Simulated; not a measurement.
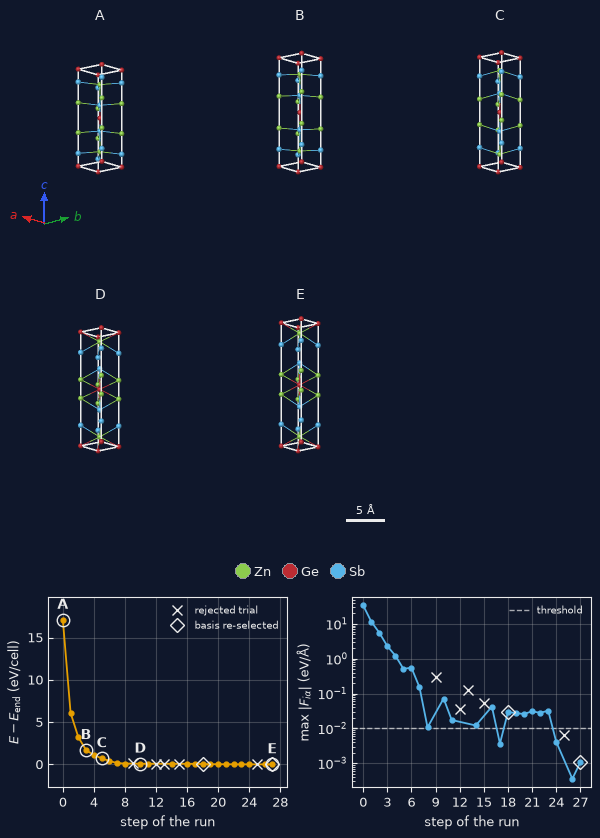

Frames of a relaxation of solid Zn₂GeSb₂ (built on the K2NiO2-139 type type), marked on the history of the run. The picture is a ball-and-stick view of the conventional cell (2 times the calculation's cell), seen from a free direction. Lengths and directions refer to the drawn axes.

Level of theory: DFT, PBEsol, plane waves, PAW.

The input:
```yaml
crystal:
  lattice:
    - [-2.04929264, 2.04929264, 6.6538296]
    - [2.04929264, -2.04929264, 6.6538296]
    - [2.04929264, 2.04929264, -6.6538296]
  atoms:
    - { symbol: Zn, position: [0.6544074, 0.6544074, 0.0] }
    - { symbol: Zn, position: [0.3455926, 0.3455926, 0.0] }
    - { symbol: Ge, position: [0.0, 0.0, 0.0] }
    - { symbol: Sb, position: [0.1327108, 0.1327108, 0.0] }
    - { symbol: Sb, position: [0.8672892, 0.8672892, 0.0] }
kpoints:
  mp_grid: { grid: [8, 8, 8] }
hamiltonian:
  xc: pbesol
scf:
  occupations: { method: fermi_dirac, width: 0.03 }
relax:
  f_tol: 0.01
  cell: {}
  max_steps: 120
```

Command:
```bash
dft run input.yaml --threads 2 --pin off --max-ram 2211MiB --backend cpu --events-out ev --progress --plain --runs-dir out
```

Describe the path.

Over 20 accepted moves (27 points after the start) the energy falls by 17.087 eV per cell of the calculation. The largest force component goes from 34 to 0.0011 eV/Å. The pressure goes from 58.92 to 0.00 GPa. The line search rejected the trial steps at points 9, 12, 13, 15, 25 of the run, counted from 0. The SCF was repeated twice at an unchanged geometry on a basis and grid sized afresh for the cell, which shifted the energy by 36.3 meV per cell of the calculation at most. The largest moves relative to the cell, 1.25 Å, are those of Zn1 and Zn2. Zn2 goes along +c. By element the largest moves are Zn 1.25 Å, Sb 0.75 Å. Ge stays in place. The drawn cell changes as follows: a = b 4.099 → 3.470 Å (−15.3 %), c 13.308 → 16.901 Å (+27.0 %); the volume changes by −9.0 %. Near-neighbour distances that change, for instance: Zn1–Zn2 4.110 → 2.726 Å, Zn1–Sb5 2.833 → 4.096 Å, Ge3–Sb4 1.766 → 2.992 Å, Zn1–Ge3 3.553 → 2.807 Å. New near contacts form, among them: Zn1–Zn2 (4.11 → 2.73 Å). Near contacts open, among them: Zn1–Sb5 (2.83 → 4.10 Å), Zn2–Sb4 (2.83 → 4.10 Å). Among the angles between lasting bonds that change: Sb4–Zn1–Sb4 168.6° → 112.8°, Zn1–Sb4–Zn1 168.6° → 112.8°, Zn1–Sb4–Ge3 95.7° → 56.4°. The space group stays I4/mmm (No. 139). Cost: 77 s on 2 threads of AMD EPYC 9R45 96-Core Processor (Zen 5) (shared host), peak memory 0.62 GiB. Energy changes below include the shifts from bases selected anew. From step 0 to 3: Sb atoms move most (0.38 Å), volume +3.0 %, energy −15.409 eV per cell of the calculation. From step 3 to 5: Zn atoms move most (0.44 Å), volume −4.5 %, energy −0.967 eV per cell of the calculation. From step 5 to 10: Zn atoms move most (0.55 Å), volume −8.1 %, energy −0.633 eV per cell of the calculation. From step 10 to 27: Sb atoms move most (0.06 Å), volume +0.6 %, energy −78.2 meV per cell of the calculation.

```json
{"step": "0", "E − E(0), meV/atom": "0.00", "largest force component, eV/Å": "34.0814", "pressure, GPa": "58.92", "volume, Å³/atom": "22.355", "note": ""}
{"step": "1", "E − E(0), meV/atom": "-2202.45", "largest force component, eV/Å": "11.7311", "pressure, GPa": "23.32", "volume, Å³/atom": "23.061", "note": ""}
{"step": "2", "E − E(0), meV/atom": "-2777.38", "largest force component, eV/Å": "5.6156", "pressure, GPa": "11.24", "volume, Å³/atom": "23.719", "note": ""}
{"step": "3", "E − E(0), meV/atom": "-3081.73", "largest force component, eV/Å": "2.3127", "pressure, GPa": "5.74", "volume, Å³/atom": "23.028", "note": ""}
{"step": "4", "E − E(0), meV/atom": "-3198.26", "largest force component, eV/Å": "1.2306", "pressure, GPa": "2.33", "volume, Å³/atom": "22.640", "note": ""}
{"step": "5", "E − E(0), meV/atom": "-3275.06", "largest force component, eV/Å": "0.5144", "pressure, GPa": "0.25", "volume, Å³/atom": "22.002", "note": ""}
{"step": "6", "E − E(0), meV/atom": "-3336.70", "largest force component, eV/Å": "0.5514", "pressure, GPa": "-0.79", "volume, Å³/atom": "21.289", "note": ""}
{"step": "7", "E − E(0), meV/atom": "-3386.93", "largest force component, eV/Å": "0.1519", "pressure, GPa": "0.13", "volume, Å³/atom": "20.472", "note": ""}
{"step": "8", "E − E(0), meV/atom": "-3397.61", "largest force component, eV/Å": "0.0107", "pressure, GPa": "-0.81", "volume, Å³/atom": "20.598", "note": ""}
{"step": "9", "E − E(0), meV/atom": "-3392.78", "largest force component, eV/Å": "0.3023", "pressure, GPa": "3.37", "volume, Å³/atom": "19.354", "note": "rejected"}
{"step": "10", "E − E(0), meV/atom": "-3401.74", "largest force component, eV/Å": "0.0720", "pressure, GPa": "0.08", "volume, Å³/atom": "20.223", "note": ""}
{"step": "11", "E − E(0), meV/atom": "-3402.86", "largest force component, eV/Å": "0.0174", "pressure, GPa": "-0.35", "volume, Å³/atom": "20.265", "note": ""}
{"step": "12", "E − E(0), meV/atom": "-3400.20", "largest force component, eV/Å": "0.0360", "pressure, GPa": "-0.40", "volume, Å³/atom": "20.073", "note": "rejected"}
{"step": "13", "E − E(0), meV/atom": "-3402.93", "largest force component, eV/Å": "0.1243", "pressure, GPa": "1.06", "volume, Å³/atom": "19.869", "note": "rejected"}
{"step": "14", "E − E(0), meV/atom": "-3403.86", "largest force component, eV/Å": "0.0121", "pressure, GPa": "-0.01", "volume, Å³/atom": "20.131", "note": ""}
{"step": "15", "E − E(0), meV/atom": "-3403.28", "largest force component, eV/Å": "0.0540", "pressure, GPa": "-0.02", "volume, Å³/atom": "20.072", "note": "rejected"}
{"step": "16", "E − E(0), meV/atom": "-3404.12", "largest force component, eV/Å": "0.0422", "pressure, GPa": "-0.15", "volume, Å³/atom": "20.147", "note": ""}
{"step": "17", "E − E(0), meV/atom": "-3404.30", "largest force component, eV/Å": "0.0036", "pressure, GPa": "0.01", "volume, Å³/atom": "20.086", "note": ""}
{"step": "18", "E − E(0), meV/atom": "-3411.55", "largest force component, eV/Å": "0.0296", "pressure, GPa": "0.62", "volume, Å³/atom": "20.086", "note": "same geometry, new basis"}
{"step": "19", "E − E(0), meV/atom": "-3413.50", "largest force component, eV/Å": "0.0272", "pressure, GPa": "0.22", "volume, Å³/atom": "20.191", "note": ""}
{"step": "20", "E − E(0), meV/atom": "-3414.15", "largest force component, eV/Å": "0.0259", "pressure, GPa": "0.13", "volume, Å³/atom": "20.255", "note": ""}
{"step": "21", "E − E(0), meV/atom": "-3414.86", "largest force component, eV/Å": "0.0309", "pressure, GPa": "0.05", "volume, Å³/atom": "20.304", "note": ""}
{"step": "22", "E − E(0), meV/atom": "-3416.95", "largest force component, eV/Å": "0.0279", "pressure, GPa": "0.05", "volume, Å³/atom": "20.354", "note": ""}
{"step": "23", "E − E(0), meV/atom": "-3416.98", "largest force component, eV/Å": "0.0323", "pressure, GPa": "-0.05", "volume, Å³/atom": "20.392", "note": ""}
{"step": "24", "E − E(0), meV/atom": "-3417.24", "largest force component, eV/Å": "0.0041", "pressure, GPa": "-0.09", "volume, Å³/atom": "20.371", "note": ""}
{"step": "25", "E − E(0), meV/atom": "-3417.26", "largest force component, eV/Å": "0.0065", "pressure, GPa": "0.14", "volume, Å³/atom": "20.299", "note": "rejected"}
{"step": "26", "E − E(0), meV/atom": "-3417.26", "largest force component, eV/Å": "0.0004", "pressure, GPa": "-0.01", "volume, Å³/atom": "20.348", "note": ""}
{"step": "27", "E − E(0), meV/atom": "-3417.37", "largest force component, eV/Å": "0.0011", "pressure, GPa": "0.00", "volume, Å³/atom": "20.348", "note": "same geometry, new basis"}
```
